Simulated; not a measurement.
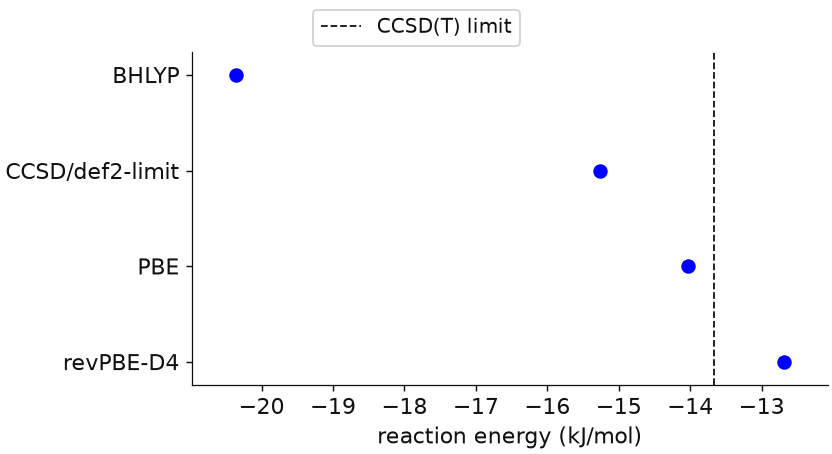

Electronic reaction energy of CH₇BFGeN (B[NH][GeH]([CH3])[F]) + Si₃H₈ ([SiH3][SiH2][SiH3]) → CH₇FGeSi ([CH3][GeH]([F])[SiH3]) + BSi₂NH₈ (BN[SiH2][SiH3]) (SMILES in brackets) at several levels (functionals in def2-TZVPP unless a basis is named), isolated molecules at PBE0-D4 triple-zeta geometries, minima by their frequencies, no zero-point or thermal terms. The line is frozen-core CCSD(T) at the basis limit (MP2 extrapolated from triple and quadruple zeta, plus CCSD(T) less MP2 in a smaller set). No dispersion term is added to BHLYP and PBE. The limit lies 4.0 kJ/mol from CCSD(T)/def2-TZVPP, so the line itself is uncertain by a part of that.

> Which level comes closest to the line (CCSD(T) limit), and which misses most?

Closest PBE (−14.0 kJ/mol), against −13.7 kJ/mol; farthest BHLYP (−20.4 kJ/mol).

> What range do the values span, the line included?

From −20.4 kJ/mol (BHLYP) to −12.7 kJ/mol (revPBE-D4).

Known limits of this run: no scalar relativity up to krypton; outer-core shells are correlated without core-valence functions, which makes the correlated values less sure; one conformer of each flexible molecule.
